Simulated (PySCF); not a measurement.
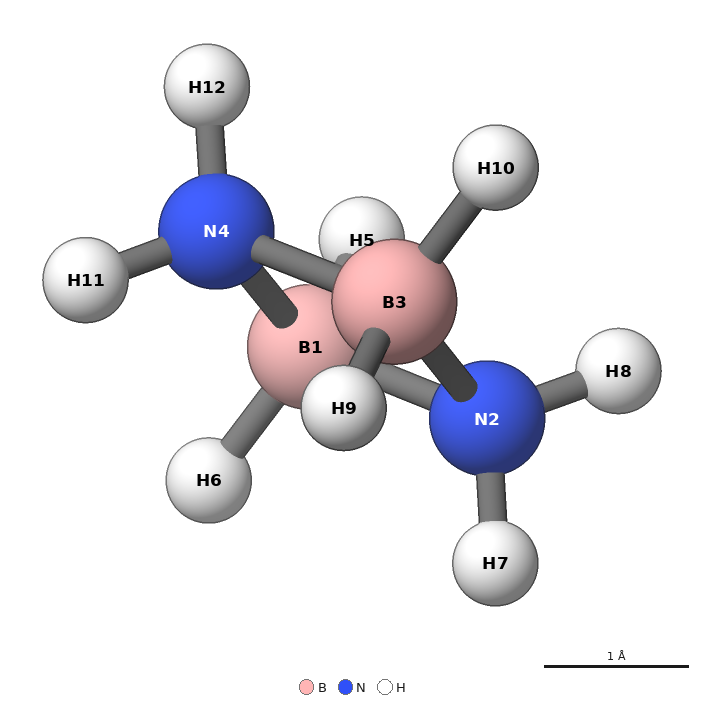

Orthographic view with a scale bar. The geometry was computed by an optimisation with PBE0-D3(BJ)/def2-SVP. No frequency run is at hand to confirm it as a minimum.

Reconstruct the coordinates (Å) as seen: x to the right, y up, z towards the viewer, origin at the mean of the atomic positions.

```xyz
12
B2H8N2
B   -0.29  -0.16  -1.05
N    0.94  -0.65  -0.16
B    0.29   0.16   1.05
N   -0.94   0.65   0.17
H    0.07   0.59  -1.95
H   -0.99  -1.08  -1.41
H    1.00  -1.66  -0.03
H    1.85  -0.32  -0.47
H   -0.06  -0.58   1.96
H    1.00   1.09   1.40
H   -1.85   0.31   0.47
H   -1.01   1.65   0.03
```

Cost: the PBE0-D3(BJ)/def2-SVP geometry optimisation behind this (12 atoms in its input) took 5.3 s of wall time on one thread (processor not recorded).
